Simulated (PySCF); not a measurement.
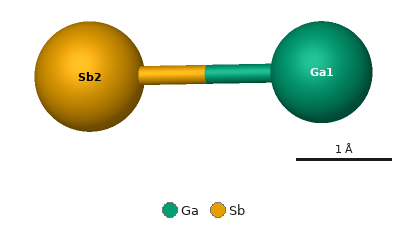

The structure (ball-and-stick view, seen at a tilt; atoms are numbered from 1 in the order of the input). Sticks mark near contacts. Bond lengths as drawn: Ga–Sb 2.57 Å.

Single-point calculation of GaSb

- system: GaSb, multiplicity 3
- method: UHF/def2-svpd (PySCF 2.14.0)

The run did not end well.

## The input
```python
from pyscf import gto, scf, solvent

mol = gto.M(
    atom='Ga 0 0 0; Sb 0 0 2.57',
    basis='def2-svpd',
    ecp={'Sb': 'def2-svpd'},
    charge=0,
    spin=2,
    symmetry=True,
    verbose=4,
)
mf = scf.UHF(mol)
mf = solvent.PCM(mf)
mf.with_solvent.eps = 4.71
mf = mf.newton()
mf.kernel()
mf.mulliken_pop()
mf.dip_moment()
print('orbital energies (hartree):', [e[max(0, n-3):n+3].round(4) for e, n in zip(mf.mo_energy, mol.nelec)])
```

Command:
```bash
OMP_NUM_THREADS=1 python input.py
```

## Log
```
PySCF version 2.14.0

[INPUT] verbose = 4
[INPUT] num. atoms = 2
[INPUT] num. electrons = 54
[INPUT] charge = 0
[INPUT] spin (= nelec alpha-beta = 2S) = 2
[INPUT] symmetry True subgroup None
[INPUT] Mole.unit = angstrom
[INPUT] Symbol           X                Y                Z      unit          X                Y                Z       unit  Magmom
[INPUT]  1 Ga     0.000000000000   0.000000000000   0.000000000000 AA    0.000000000000   0.000000000000   0.000000000000 Bohr   0.0
[INPUT]  2 Sb     0.000000000000   0.000000000000   2.570000000000 AA    0.000000000000   0.000000000000   4.856596140132 Bohr   0.0

nuclear repulsion = 146.81064256263
point group symmetry = Coov
symmetry origin: [0.         0.         3.02056589]
symmetry axis x: [1. 0. 0.]
symmetry axis y: [0. 1. 0.]
symmetry axis z: [0. 0. 1.]
num. orbitals of irrep A1 = 26
num. orbitals of irrep E1x = 15
num. orbitals of irrep E1y = 15
num. orbitals of irrep E2x = 7
num. orbitals of irrep E2y = 7
number of shells = 26
number of NR pGTOs = 147
number of NR cGTOs = 70
basis = def2-svpd
ecp = {'Sb': 'def2-svpd'}
Freeze 0 electrons in irreps []
    54 free electrons in irreps A1 E1x E1y E2x E2y

******** <class 'pyscf.soscf.newton_ah.SecondOrderPCMSymAdaptedUHF'> ********
method = SecondOrderPCMSymAdaptedUHF
initial guess = minao
damping factor = 0
level_shift factor = 0
DIIS = <class 'pyscf.scf.diis.CDIIS'>
diis_start_cycle = 1
diis_space = 8
diis_damp = 0
SCF conv_tol = 1e-09
SCF conv_tol_grad = None
SCF max_cycles = 50
direct_scf = True
direct_scf_tol = 1e-13
number electrons alpha = 28  beta = 26
******** <class 'pyscf.solvent.pcm.PCM'> (In testing) ********

WARN: PCM is an experimental feature. It is still in testing.
Features and APIs may be changed in the future.

lebedev_order = 29 (302 grids per sphere)
eps = 4.71
frozen = False
******** <class 'pyscf.solvent._attach_solvent.PCMSymAdaptedUHF'> Newton solver flags ********
SCF tol = 1e-09
conv_tol_grad = None
max. SCF cycles = 50
direct_scf = True
direct_scf_tol = 1e-13
max_cycle_inner = 12
max_stepsize = 0.05
ah_start_tol = 1e+09
ah_level_shift = 0
ah_conv_tol = 1e-12
ah_lindep = 1e-14
ah_start_cycle = 1
ah_max_cycle = 40
ah_grad_trust_region = 2.5
kf_interval = 4
kf_trust_region = 5
canonicalization = True
Set conv_tol_grad to 3.16228e-05
PCM E_diel = -0.195672397873678
alpha HOMO (A1) = -0.381363910498898  LUMO (E1x) = -0.0801696825357112
beta  HOMO (E1x) = -0.5675020143231  LUMO (E1x) = -0.5675020143231

WARN: HOMO -0.381363910498898 >= LUMO -0.5675020143231

WARN: alpha-A1 HOMO -0.381363910498898 > system LUMO -0.5675020143231

WARN: alpha-E1x HOMO -0.5675020143231 > system LUMO -0.5675020143231

WARN: alpha-E1y HOMO -0.5675020143231 > system LUMO -0.5675020143231

WARN: beta-A1 LUMO -0.381363910498898 < system HOMO -0.381363910498898

WARN: beta-E1x HOMO -0.5675020143231 > system LUMO -0.5675020143231

WARN: beta-E1y LUMO -0.5675020143231 < system HOMO -0.381363910498898

PCM E_diel = -0.107643043011583
Solvent Energy = -0.107643043011583
Initial guess E= -2161.31014653481  |g|= 1.2902
PCM E_diel = -0.0492651133012057
PCM E_diel = -0.00861565084104023
PCM E_diel = -0.00538814879926507
Solvent Energy = -0.00538814879926507
macro= 0  E= -2162.2128613056  delta_E= -0.902715  |g|= 0.594108  3 KF 16 JK
PCM E_diel = -0.0120040624133141
PCM E_diel = -0.00790623677497844
PCM E_diel = -0.010656967514619
Solvent Energy = -0.010656967514619
macro= 1  E= -2162.25571258098  delta_E= -0.0428513  |g|= 0.126847  3 KF 19 JK
PCM E_diel = -0.00985019433422455
PCM E_diel = -0.00927089024553089
Solvent Energy = -0.00927089024553089
macro= 2  E= -2162.25691909362  delta_E= -0.00120651  |g|= 0.109048  2 KF 5 JK
PCM E_diel = -0.00953713556810044
PCM E_diel = -0.00966378972129817
Solvent Energy = -0.00966378972129817
macro= 3  E= -2162.25936149301  delta_E= -0.0024424  |g|= 0.10359  2 KF 5 JK
PCM E_diel = -0.0088617085315481
PCM E_diel = -0.00896403761771901
Solvent Energy = -0.00896403761771901
macro= 4  E= -2162.25948183136  delta_E= -0.000120338  |g|= 0.01932  2 KF 6 JK
PCM E_diel = -0.00973429361450579
PCM E_diel = -0.00981816868758533
Solvent Energy = -0.00981816868758533
macro= 5  E= -2162.25953548358  delta_E= -5.36522e-05  |g|= 0.0218904  2 KF 5 JK
PCM E_diel = -0.00906183786397883
PCM E_diel = -0.00911032372726569
Solvent Energy = -0.00911032372726569
macro= 6  E= -2162.25955295959  delta_E= -1.7476e-05  |g|= 0.0182706  2 KF 5 JK
PCM E_diel = -0.00955045377848684
PCM E_diel = -0.00956431404535052
Solvent Energy = -0.00956431404535052
macro= 7  E= -2162.25954448355  delta_E= 8.47604e-06  |g|= 0.0191744  2 KF 5 JK
PCM E_diel = -0.00890250983909201
PCM E_diel = -0.00902941459922383
Solvent Energy = -0.00902941459922383
macro= 8  E= -2162.2595315245  delta_E= 1.2959e-05  |g|= 0.021671  2 KF 5 JK
PCM E_diel = -0.00960644129168415
PCM E_diel = -0.00963111225437616
Solvent Energy = -0.00963111225437616
macro= 9  E= -2162.25955089553  delta_E= -1.9371e-05  |g|= 0.0213811  2 KF 5 JK
PCM E_diel = -0.00903244596834597
PCM E_diel = -0.00913477452520709
Solvent Energy = -0.00913477452520709
macro= 10  E= -2162.25955114858  delta_E= -2.53047e-07  |g|= 0.0198853  2 KF 5 JK
PCM E_diel = -0.00965228500921508
PCM E_diel = -0.00967623396314447
Solvent Energy = -0.00967623396314447
macro= 11  E= -2162.25952171003  delta_E= 2.94385e-05  |g|= 0.0196665  2 KF 5 JK
PCM E_diel = -0.00910069340942686
PCM E_diel = -0.00918831056442979
Solvent Energy = -0.00918831056442979
macro= 12  E= -2162.25955608842  delta_E= -3.43784e-05  |g|= 0.0214124  2 KF 5 JK
PCM E_diel = -0.00968164567708742
PCM E_diel = -0.00969822048704971
Solvent Energy = -0.00969822048704971
macro= 13  E= -2162.2595190324  delta_E= 3.7056e-05  |g|= 0.0201774  2 KF 5 JK
PCM E_diel = -0.00900249657804068
PCM E_diel = -0.00908303853651033
Solvent Energy = -0.00908303853651033
macro= 14  E= -2162.25953751369  delta_E= -1.84813e-05  |g|= 0.0214285  2 KF 5 JK
PCM E_diel = -0.00960793327470338
PCM E_diel = -0.00962632264412917
Solvent Energy = -0.00962632264412917
macro= 15  E= -2162.25954817632  delta_E= -1.06626e-05  |g|= 0.0200096  2 KF 5 JK
PCM E_diel = -0.0089463695134694
PCM E_diel = -0.00908542363139722
Solvent Energy = -0.00908542363139722
macro= 16  E= -2162.25953056046  delta_E= 1.76159e-05  |g|= 0.0221792  2 KF 5 JK
PCM E_diel = -0.009714193568136
PCM E_diel = -0.00977935608745047
Solvent Energy = -0.00977935608745047
macro= 17  E= -2162.25952629055  delta_E= 4.26992e-06  |g|= 0.0214472  2 KF 5 JK
PCM E_diel = -0.00917980620515123
PCM E_diel = -0.00927687703739132
Solvent Energy = -0.00927687703739132
macro= 18  E= -2162.25955690713  delta_E= -3.06166e-05  |g|= 0.0201689  2 KF 5 JK
PCM E_diel = -0.00975796086055502
PCM E_diel = -0.00973656356792192
Solvent Energy = -0.00973656356792192
macro= 19  E= -2162.25951125655  delta_E= 4.56506e-05  |g|= 0.0200238  2 KF 5 JK
PCM E_diel = -0.00919850477491863
PCM E_diel = -0.00921733218238577
Solvent Energy = -0.00921733218238577
macro= 20  E= -2162.25956594168  delta_E= -5.46851e-05  |g|= 0.0213959  2 KF 5 JK
PCM E_diel = -0.00973983268965194
PCM E_diel = -0.00967724095357973
Solvent Energy = -0.00967724095357973
macro= 21  E= -2162.25951169648  delta_E= 5.42452e-05  |g|= 0.0202838  2 KF 5 JK
PCM E_diel = -0.00914627351298457
PCM E_diel = -0.00912004955084181
Solvent Energy = -0.00912004955084181
macro= 22  E= -2162.25956304521  delta_E= -5.13487e-05  |g|= 0.0210866  2 KF 5 JK
PCM E_diel = -0.00969442457460037
PCM E_diel = -0.00961977781846378
Solvent Energy = -0.00961977781846378
macro= 23  E= -2162.25951613082  delta_E= 4.69144e-05  |g|= 0.0201599  2 KF 5 JK
PCM E_diel = -0.00898630121312735
PCM E_diel = -0.00894320436642312
Solvent Energy = -0.00894320436642312
macro= 24  E= -2162.25953480211  delta_E= -1.86713e-05  |g|= 0.0212658  2 KF 5 JK
PCM E_diel = -0.00953518165258779
PCM E_diel = -0.00946953229422445
Solvent Energy = -0.00946953229422445
macro= 25  E= -2162.25954905747  delta_E= -1.42554e-05  |g|= 0.0198428  2 KF 5 JK
PCM E_diel = -0.00890989743309426
PCM E_diel = -0.00896144259683894
Solvent Energy = -0.00896144259683894
macro= 26  E= -2162.25952764459  delta_E= 2.14129e-05  |g|= 0.021862  2 KF 5 JK
PCM E_diel = -0.00958937667813655
PCM E_diel = -0.0095937720869808
Solvent Energy = -0.0095937720869808
macro= 27  E= -2162.25954571857  delta_E= -1.8074e-05  |g|= 0.0212088  2 KF 5 JK
PCM E_diel = -0.00904377489080465
PCM E_diel = -0.00911600832939465
Solvent Energy = -0.00911600832939465
macro= 28  E= -2162.25955805453  delta_E= -1.2336e-05  |g|= 0.0203712  2 KF 5 JK
PCM E_diel = -0.00964082914150185
PCM E_diel = -0.00964193936838818
Solvent Energy = -0.00964193936838818
macro= 29  E= -2162.25952149174  delta_E= 3.65628e-05  |g|= 0.0198901  2 KF 5 JK
PCM E_diel = -0.00907528979151974
PCM E_diel = -0.00912666575448786
Solvent Energy = -0.00912666575448786
macro= 30  E= -2162.2595567568  delta_E= -3.52651e-05  |g|= 0.0215178  2 KF 5 JK
PCM E_diel = -0.00963405443808736
PCM E_diel = -0.00963666625414958
Solvent Energy = -0.00963666625414958
macro= 31  E= -2162.25952455588  delta_E= 3.22009e-05  |g|= 0.0203419  2 KF 5 JK
PCM E_diel = -0.00895731027448959
PCM E_diel = -0.00901147189553
Solvent Energy = -0.00901147189553
macro= 32  E= -2162.25952660067  delta_E= -2.04479e-06  |g|= 0.0215675  2 KF 5 JK
PCM E_diel = -0.00969644508260713
PCM E_diel = -0.00956193257028174
Solvent Energy = -0.00956193257028174
macro= 33  E= -2162.25951934796  delta_E= 7.25271e-06  |g|= 0.0200984  2 KF 6 JK
PCM E_diel = -0.00892374481366227
PCM E_diel = -0.00886821224694803
Solvent Energy = -0.00886821224694803
macro= 34  E= -2162.25954196445  delta_E= -2.26165e-05  |g|= 0.0191894  2 KF 5 JK
PCM E_diel = -0.00956340188778526
PCM E_diel = -0.00941872259667254
Solvent Energy = -0.00941872259667254
macro= 35  E= -2162.25954747373  delta_E= -5.50928e-06  |g|= 0.0197974  2 KF 5 JK
PCM E_diel = -0.00891862297727188
PCM E_diel = -0.00884678672740396
Solvent Energy = -0.00884678672740396
macro= 36  E= -2162.25954431109  delta_E= 3.16264e-06  |g|= 0.0183902  2 KF 5 JK
PCM E_diel = -0.00952669999903305
PCM E_diel = -0.00981452786833486
Solvent Energy = -0.00981452786833486
macro= 37  E= -2162.25928699634  delta_E= 0.000257315  |g|= 0.0200649  2 KF 5 JK
PCM E_diel = -0.00891369442603244
PCM E_diel = -0.00894784293696448
Solvent Energy = -0.00894784293696448
macro= 38  E= -2162.25949171799  delta_E= -0.000204722  |g|= 0.0239459  2 KF 5 JK
PCM E_diel = -0.00941719147901332
PCM E_diel = -0.0097165346618711
Solvent Energy = -0.0097165346618711
macro= 39  E= -2162.25934577632  delta_E= 0.000145942  |g|= 0.0232627  2 KF 5 JK
PCM E_diel = -0.00886398612653629
PCM E_diel = -0.00891125140817473
Solvent Energy = -0.00891125140817473
macro= 40  E= -2162.25948575682  delta_E= -0.000139981  |g|= 0.0224575  2 KF 6 JK
PCM E_diel = -0.00936092238345981
PCM E_diel = -0.00938534629341667
Solvent Energy = -0.00938534629341667
macro= 41  E= -2162.25954580525  delta_E= -6.00484e-05  |g|= 0.0213361  2 KF 5 JK
PCM E_diel = -0.00884763693603216
PCM E_diel = -0.00899273393474749
Solvent Energy = -0.00899273393474749
macro= 42  E= -2162.25954062373  delta_E= 5.18152e-06  |g|= 0.0225611  2 KF 5 JK
PCM E_diel = -0.00958548084336821
PCM E_diel = -0.00960284163418058
Solvent Energy = -0.00960284163418058
macro= 43  E= -2162.25954939068  delta_E= -8.76694e-06  |g|= 0.0207045  2 KF 5 JK
PCM E_diel = -0.00898717430690539
PCM E_diel = -0.0090895483738195
Solvent Energy = -0.0090895483738195
macro= 44  E= -2162.25955157577  delta_E= -2.1851e-06  |g|= 0.0198384  2 KF 5 JK
PCM E_diel = -0.00960935483246767
PCM E_diel = -0.00962447950074049
Solvent Energy = -0.00962447950074049
macro= 45  E= -2162.25952884579  delta_E= 2.273e-05  |g|= 0.0195694  2 KF 5 JK
PCM E_diel = -0.00904060541695455
PCM E_diel = -0.00913293708926539
Solvent Energy = -0.00913293708926539
macro= 46  E= -2162.25955340596  delta_E= -2.45602e-05  |g|= 0.0212179  2 KF 5 JK
PCM E_diel = -0.00964042043796898
PCM E_diel = -0.00965799541043755
Solvent Energy = -0.00965799541043755
macro= 47  E= -2162.25952603518  delta_E= 2.73708e-05  |g|= 0.0198962  2 KF 5 JK
PCM E_diel = -0.00896534451782254
PCM E_diel = -0.00905996668043186
Solvent Energy = -0.00905996668043186
macro= 48  E= -2162.25953224696  delta_E= -6.21178e-06  |g|= 0.0212994  2 KF 5 JK
PCM E_diel = -0.00959035218038381
PCM E_diel = -0.0096046867456211
Solvent Energy = -0.0096046867456211
macro= 49  E= -2162.2595497343  delta_E= -1.74873e-05  |g|= 0.0200495  2 KF 5 JK
Canonicalize SCF orbitals
macro X = 50  E=-2162.2595497343  |g|= 0.0200495  total 103 KF 329 JK
SCF not converged.
SCF energy = -2162.2595497343 after 50 cycles  <S^2> = 2.0729227  2S+1 = 3.0482275

WARN: Orbital degeneracy broken

 ** Mulliken pop       alpha | beta **
pop of  0 Ga 1s        0.99998 | 0.99998
pop of  0 Ga 2s        0.99992 | 0.99992
pop of  0 Ga 3s        0.99859 | 0.99857
pop of  0 Ga 4s        0.68840 | 0.67428
pop of  0 Ga 5s        0.19185 | 0.19092
pop of  0 Ga 6s       -0.01126 | 0.02352
pop of  0 Ga 2px       0.99962 | 0.99964
pop of  0 Ga 2py       0.99962 | 0.99961
pop of  0 Ga 2pz       0.99964 | 0.99957
pop of  0 Ga 3px       0.99594 | 0.99621
pop of  0 Ga 3py       0.99594 | 0.99584
pop of  0 Ga 3pz       0.99730 | 0.99612
pop of  0 Ga 4px       0.03009 | 0.06842
pop of  0 Ga 4py       0.03009 | 0.00479
pop of  0 Ga 4pz       0.23887 | 0.03110
pop of  0 Ga 5px       0.05008 | 0.15879
pop of  0 Ga 5py       0.05008 | -0.00018
pop of  0 Ga 5pz       0.16627 | 0.01017
pop of  0 Ga 3dxy      0.81145 | 0.81175
pop of  0 Ga 3dyz      0.81027 | 0.81206
pop of  0 Ga 3dz^2     0.80953 | 0.81171
pop of  0 Ga 3dxz      0.81027 | 0.81312
pop of  0 Ga 3dx2-y2    0.81145 | 0.81175
pop of  0 Ga 4dxy      0.18163 | 0.18140
pop of  0 Ga 4dyz      0.18190 | 0.18111
pop of  0 Ga 4dz^2     0.18306 | 0.18172
pop of  0 Ga 4dxz      0.18190 | 0.18074
pop of  0 Ga 4dx2-y2    0.18163 | 0.18140
pop of  0 Ga 5dxy      0.00681 | 0.00674
pop of  0 Ga 5dyz      0.01631 | 0.00658
pop of  0 Ga 5dz^2     0.01507 | 0.00887
pop of  0 Ga 5dxz      0.01631 | 0.01953
pop of  0 Ga 5dx2-y2    0.00681 | 0.00674
pop of  0 Ga 6dxy      0.00012 | 0.00012
pop of  0 Ga 6dyz      0.01051 | 0.00006
pop of  0 Ga 6dz^2    -0.00295 | 0.00092
pop of  0 Ga 6dxz      0.01051 | 0.03362
pop of  0 Ga 6dx2-y2    0.00012 | 0.00012
pop of  1 Sb 4s        1.05351 | 1.05358
pop of  1 Sb 5s       -0.03882 | -0.03801
pop of  1 Sb 6s        0.56597 | 0.61923
pop of  1 Sb 7s        0.40569 | 0.30595
pop of  1 Sb 8s        0.01108 | 0.01670
pop of  1 Sb 4px       0.48417 | 0.49031
pop of  1 Sb 4py       0.48417 | 0.50515
pop of  1 Sb 4pz       0.48554 | 0.50221
pop of  1 Sb 5px       0.52057 | 0.51298
pop of  1 Sb 5py       0.52057 | 0.49381
pop of  1 Sb 5pz       0.51879 | 0.49754
pop of  1 Sb 6px       0.41433 | 0.30242
pop of  1 Sb 6py       0.41433 | 0.00107
pop of  1 Sb 6pz       0.39513 | 0.06494
pop of  1 Sb 7px       0.48367 | 0.41990
pop of  1 Sb 7py       0.48367 | 0.00004
pop of  1 Sb 7pz       0.32067 | 0.04187
pop of  1 Sb 4dxy      0.97887 | 0.98303
pop of  1 Sb 4dyz      0.97757 | 0.98360
pop of  1 Sb 4dz^2     0.97754 | 0.98288
pop of  1 Sb 4dxz      0.97757 | 0.98382
pop of  1 Sb 4dx2-y2    0.97887 | 0.98303
pop of  1 Sb 5dxy      0.02130 | 0.01712
pop of  1 Sb 5dyz      0.02539 | 0.01672
pop of  1 Sb 5dz^2     0.03098 | 0.02378
pop of  1 Sb 5dxz      0.02539 | 0.02215
pop of  1 Sb 5dx2-y2    0.02130 | 0.01712
pop of  1 Sb 6dxy     -0.00019 | -0.00016
pop of  1 Sb 6dyz     -0.00043 | -0.00028
pop of  1 Sb 6dz^2    -0.00036 | 0.00198
pop of  1 Sb 6dxz     -0.00043 | -0.00165
pop of  1 Sb 6dx2-y2   -0.00019 | -0.00016
In total            28.00000 | 26.00000
 ** Mulliken atomic charges   ( Nelec_alpha | Nelec_beta ) **
charge of  0Ga =      0.33891  (    15.46377     15.19732 )
charge of  1Sb =     -0.33891  (    12.53623     10.80268 )
Dipole moment(X, Y, Z, Debye):  0.00000,  0.00000, -4.23684
orbital energies (hartree): [array([-0.3035, -0.3028, -0.278 ,  0.0365,  0.0439,  0.0671]), array([-0.5902, -0.3864, -0.2347, -0.0064,  0.0023,  0.0505])]
```

## What the run reported

```json
{"quantity": "outcome", "value": "not converged"}
{"quantity": "SCF energy", "value": "−2162.259550 hartree"}
{"quantity": "⟨S²⟩", "value": "2.073"}
{"quantity": "dipole moment", "value": "4.24 D"}
{"quantity": "hardware", "value": "1 CPU thread, shared host"}
{"quantity": "wall time", "value": "36 s"}
```

## What went wrong

The run did not converge. Its last values are not results. Notes on the run: Orbital degeneracy broken; PCM is an experimental feature.

Hardware used: one thread of Arm Neoverse V1. The machine was shared with other jobs.
